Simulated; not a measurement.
GeH4SCl2: several calculations on one system

**1. Relaxation**

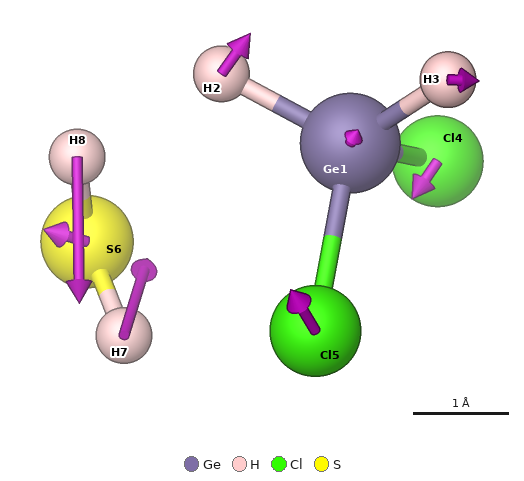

A relaxation of GeH₄SCl₂. The starting structure is drawn; purple arrows show the displacements, at their true length. The two geometries are superimposed by the best rigid fit.

The picture is a ball-and-stick view, seen from a free direction.

The run was meant to prepare an end point of a later path (reaction) calculation, from a guessed geometry; whether the relaxed structure still is that end point isn't judged here.

The calculation used RKS B3LYP-D4/def2-SVP. Settings: no spin polarisation; force threshold 0.03 eV/Å; at most 50 steps.

Atoms of which element are displaced furthest, and by how much?

Answer. Hydrogen: up to 1.57 Å, against 0.70 Å for chlorine.

Describe the change and its energy.

Answer. Over 26 accepted moves (32 points after the start) the energy falls by 5.60 kcal/mol. The largest force component goes from 0.77 to 0.0019 eV/Å. The line search rejected the trial steps at points 8, 10, 19, 22, 29, 31 of the run, counted from 0. The forces were under the threshold at step 28 (counted from 0), but the run went on from there. The largest move after the best rigid fit is that of H8, 1.57 Å. Largest moves by element: H 1.57 Å, Cl 0.70 Å, S 0.56 Å, Ge 0.22 Å. Near-neighbour distances that change, for instance: Ge1–S6 3.463 → 3.864 Å, S6–H8 1.378 → 1.352 Å, Ge1–Cl4 2.158 → 2.173 Å, Ge1–H2 1.543 → 1.529 Å. The run took 2.4 min on 2 threads of Intel(R) Xeon(R) Platinum 8259CL CPU @ 2.50GHz (Skylake/Cascade Lake) (shared host), peak memory 0.28 GiB.

**2. Relaxation**

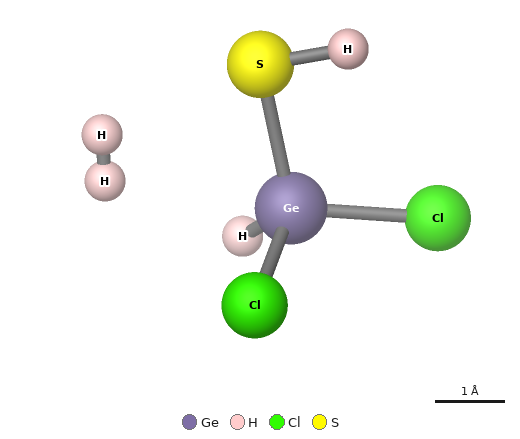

This is the input geometry for a relaxation of GeH$_{4}$SCl$_{2}$. Style: ball-and-stick. Shown at a tilt.

The run was meant to prepare an end point of a later path (reaction) calculation, from a guessed geometry; whether the relaxed structure still is that end point isn't judged here.

Level of theory: RKS B3LYP-D4/def2-SVP.

The input:
```yaml
crystal:
  periodic: [false, false, false]
  atoms:
    - { symbol: Ge, position_ang: [-0.61191, -0.259299, -0.329038] }
    - { symbol: H, position_ang: [0.10862, 0.699808, 2.157075] }
    - { symbol: H, position_ang: [0.734098, -0.688183, 0.270936] }
    - { symbol: Cl, position_ang: [-0.452483, 1.813001, -0.954249] }
    - { symbol: Cl, position_ang: [-0.994662, -1.441243, -2.112092] }
    - { symbol: S, position_ang: [-2.345003, -0.56156, 1.061344] }
    - { symbol: H, position_ang: [-3.138856, -1.013805, 0.063653] }
    - { symbol: H, position_ang: [-0.501505, 0.578482, 2.515071] }
basis:
  gaussian: { orbitals: def2-SVP }
hamiltonian:
  xc: b3lyp
  dispersion: d4
relax:
  f_tol: 0.03
  max_steps: 50
```

Launched with:
```bash
dft run input.yaml --threads 2 --pin off --max-ram 3072MiB --backend cpu --events-out ev --progress --plain --runs-dir out
```

### What does the optimiser find from here?

Over 16 accepted moves (19 points after the start) the energy falls by 13.3 kJ/mol. The largest force component goes from 1.5 to 0.027 eV/Å. The line search rejected the trial steps at points 8, 10, 13 of the run, counted from 0. The forces were under the threshold at step 9 (counted from 0), but the run went on from there. H2 moves most after the best rigid fit: 0.79 Å. By element the largest moves are H 0.79 Å, S 0.56 Å, Cl 0.35 Å, Ge 0.32 Å. Among the contacts that change: H2–H8 0.718 → 0.762 Å, Ge1–S6 2.242 → 2.223 Å, Ge1–Cl4 2.170 → 2.166 Å. Bond angles that change, for instance: H3–Ge1–S6 113.4° → 109.5°, Cl5–Ge1–S6 107.4° → 110.8°. Among other motions, groups turn about Ge1–S6 by about 45°.

History of the run:

```csv
step,"E − E(0), kJ/mol","largest force component, eV/Å",note
0,0.00,1.4923,
1,-8.67,0.0828,
2,-10.71,0.0974,
3,-10.96,0.2831,
4,-11.77,0.1041,
5,-11.82,0.2998,
6,-12.85,0.0424,
7,-12.98,0.1144,
8,-12.98,0.1703,rejected
9,-13.02,0.0193,
10,-12.86,0.2831,rejected
11,-13.10,0.0503,
12,-13.14,0.0553,
13,-13.13,0.1140,rejected
14,-13.19,0.0096,
15,-13.22,0.0405,
16,-13.24,0.0764,
17,-13.26,0.0470,
18,-13.28,0.0176,
19,-13.30,0.0271,
```

The structure at the end:

```xyz
8

Ge   -0.6356   -0.5070   -0.5275
H     0.2289    1.1530    2.7981
H     0.7188   -0.9041    0.0723
Cl   -0.6875    1.6240   -0.9125
Cl   -0.8935   -1.4823   -2.4456
S    -2.2640   -1.0775    0.8735
H    -3.2281   -0.4867    0.1295
H    -0.4408    0.8077    2.6850
```

The end point in the same view:

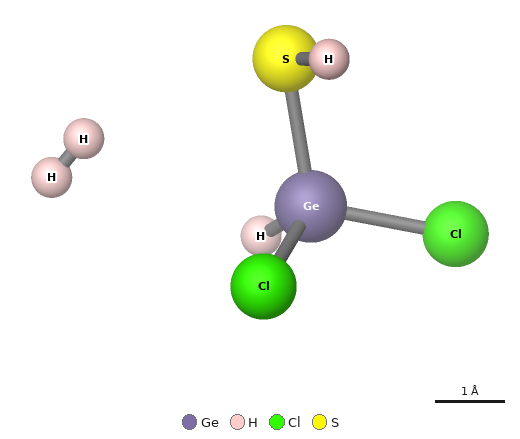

Limits of the set-up: the start holds two separate molecules, 2.4 Å apart at their closest, whose relative position is a soft coordinate.

**3. Path**

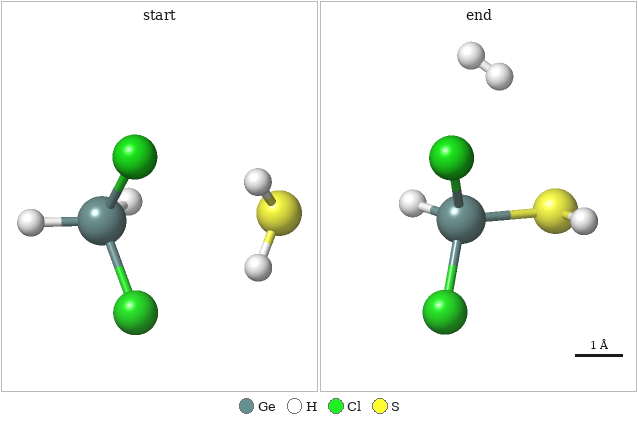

The two relaxed end points of a path for GeH$_{4}$SCl$_{2}$, made up at the start of GeH2Cl2 and H₂S. The picture is a ball-and-stick view, seen at a tilt.

Theory: RKS B3LYP-D4/def2-SVP.

Run with 9 movable images; climbing image; force threshold 0.05 eV/Å; iteration limit 31.

Start:
```xyz
8

Ge    0.3980    0.0101   -0.1397
H     0.4017    0.4369    1.3281
H     1.7481    0.0602   -0.8670
Cl   -0.9729    1.2841   -1.2444
Cl   -0.3308   -2.0325   -0.2814
S    -2.8881   -0.0407    1.8918
H    -2.9628    0.6161    0.7121
H    -2.5948   -1.2069    1.2731
```

End:
```xyz
8

Ge   -0.6005   -0.6431   -0.4377
H     0.1249    1.5865    2.5731
H     0.7413   -0.8975    0.2598
Cl   -0.6810    1.3876   -1.1874
Cl   -0.7780   -1.9408   -2.1644
S    -2.2617   -1.0029    0.9944
H    -3.2126   -0.5731    0.1323
H    -0.5340    1.2106    2.5026
```

Predict the minimum-energy path and its barrier.

The energy climbs by 219.2 kJ/mol to image 5 and then falls by 229.4 kJ/mol, so the end point sits at −10.2 kJ/mol. Breaking: Ge1–H2 (1.53 → 1.79 at the top → 3.82 Å), S6–H8 (1.35 → 1.58 at the top → 3.19 Å). Forming: Ge1–S6 (3.86 → 2.58 at the top → 2.22 Å), H2–H8 (3.42 → 1.11 at the top → 0.76 Å). The band converged in 24 iterations, with a climbing image at the top.

Energies of the converged images:

| image | path (Å) | E (kJ/mol) |
| --- | --- | --- |
| 0 | 0.00 | 0.0 |
| 1 | 1.01 | 2.5 |
| 2 | 2.01 | 4.8 |
| 3 | 3.02 | 16.3 |
| 4 | 4.02 | 78.4 |
| 5 | 5.03 | 219.2 |
| 6 | 6.68 | -4.9 |
| 7 | 8.33 | -7.8 |
| 8 | 9.97 | -9.3 |
| 9 | 11.62 | -9.3 |
| 10 | 13.27 | -10.2 |

The geometry at the top of the path:

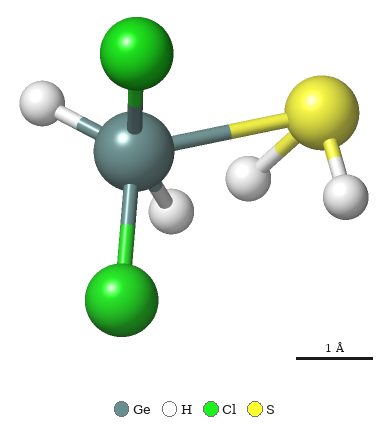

Limits of the set-up: the start holds two separate molecules, 2.9 Å apart at their closest, whose relative position is a soft coordinate.
